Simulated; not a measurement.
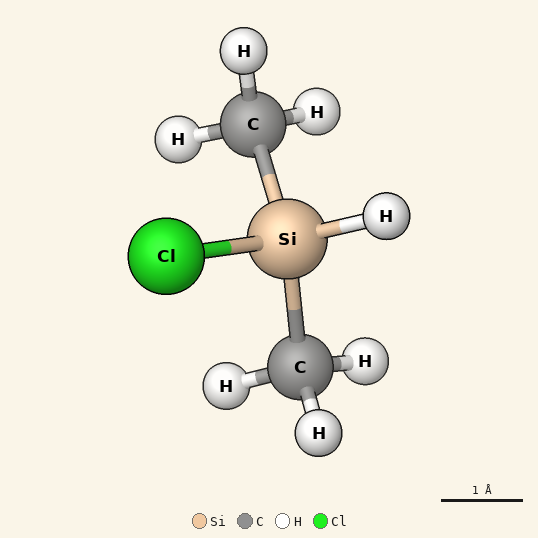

The computed structure is the end point of a PBE0-D4/def2-TZVP optimisation.

Question: Give the formula.

Answer: C2H7ClSi, 11 atoms: 2 carbon, 7 hydrogen, 1 chlorine and 1 silicon.

Question: How many atoms are distinct by symmetry?

Answer: 7: 1 Si, 2 C, 1 H, 1 Cl, 2 H, 2 H, 2 H.

Question: Give the symmetry (Schoenflies symbol).

Answer: Cs.

The PBE0-D4/def2-TZVP relaxation behind this (11 atoms in its input) needed 14 s (wall time) on 8 threads of Intel Xeon at 2.5 GHz. The host was shared, so the time is rough. The program was a development build.
